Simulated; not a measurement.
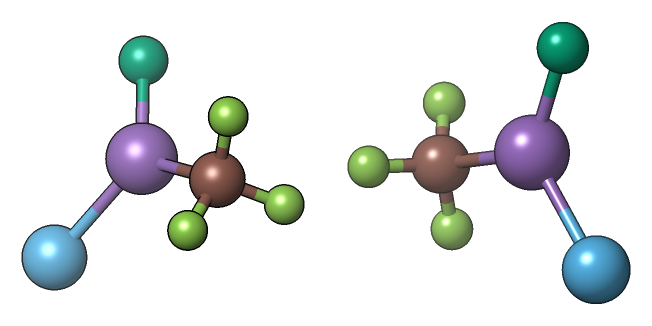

The same structure drawn twice, from different directions. Colours: aluminium purple, carbon brown, chlorine blue, fluorine teal, hydrogen green.

The computed structure is the end point of a PBE0-D4/def2-TZVP optimisation.

Question: What is the molecular formula?

Answer: CH3AlClF, 7 atoms: 1 carbon, 3 hydrogen, 1 aluminium, 1 chlorine and 1 fluorine.

Question: How many bonds of each kind are drawn?

Answer: 3 C–H, 1 C–Al, 1 Al–F, 1 Al–Cl. Sticks follow a distance rule.

Question: How many atoms are distinct by symmetry?

Answer: 7: 1 Al, 1 C, 1 Cl, 1 F, 1 H, 1 H, 1 H.

Question: Give the symmetry (Schoenflies symbol).

Answer: C1.

Cost: the PBE0-D4/def2-TZVP relaxation behind this needed 10 s of wall time on one NVIDIA H100 GPU, with 4 threads of AMD EPYC 7R13. Shared host and GPU; development build.
